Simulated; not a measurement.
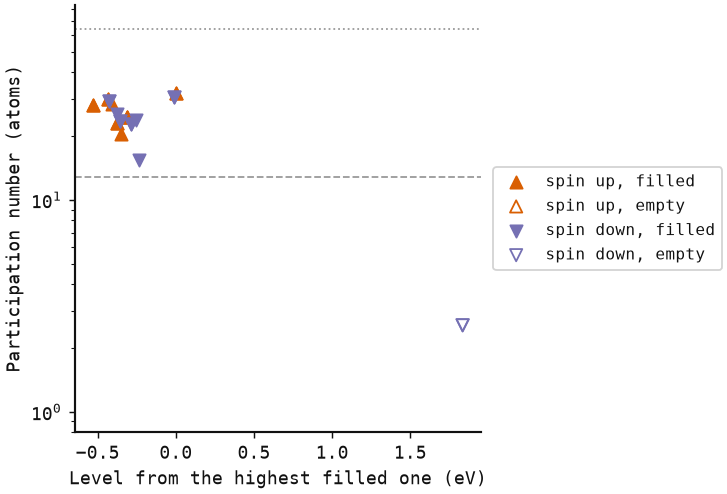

Levels near the gap of a 64-atom cell against the number of atoms over which each spreads (dotted: all atoms; dashed: a fifth of them). Host MgO with N on a site of O.

System: O31NMg32 (defect cell), 64 atoms in the cell, cell charge +1 e; a = 8.43 Å, b = 8.43 Å, c = 8.43 Å, α = 90.00°, β = 90.00°, γ = 90.00°.

Computed with an electronic-structure code: DFT, HSE06, PAW, plane waves, one k point, (0.25, 0.25, 0.25), 420 eV cutoff, Fermi-Dirac smearing of 0.01 eV.

> Which of these levels are localised (under the dashed line)?

2 of the 26 levels shown spread over less than a fifth of the cell: 1.83 eV (spin down, empty, over about 3 atoms, mostly N) and 1.84 eV (spin down, empty, over about 3 atoms, mostly N).

> What is the spin state?

The cell's moment is 2.0 μB.

> How far apart are the highest filled and the lowest empty level?

The lowest empty level lies 1.83 eV above the highest filled one.

One k point in a finite cell, so levels carry errors of tenths of an eV.

A run of the HSE06 single point behind this (64 atoms in its input) needed 18 s of wall time on one NVIDIA GB200 GPU, with 8 threads of Arm Neoverse V2. The host was shared with other jobs. The program was a development build.
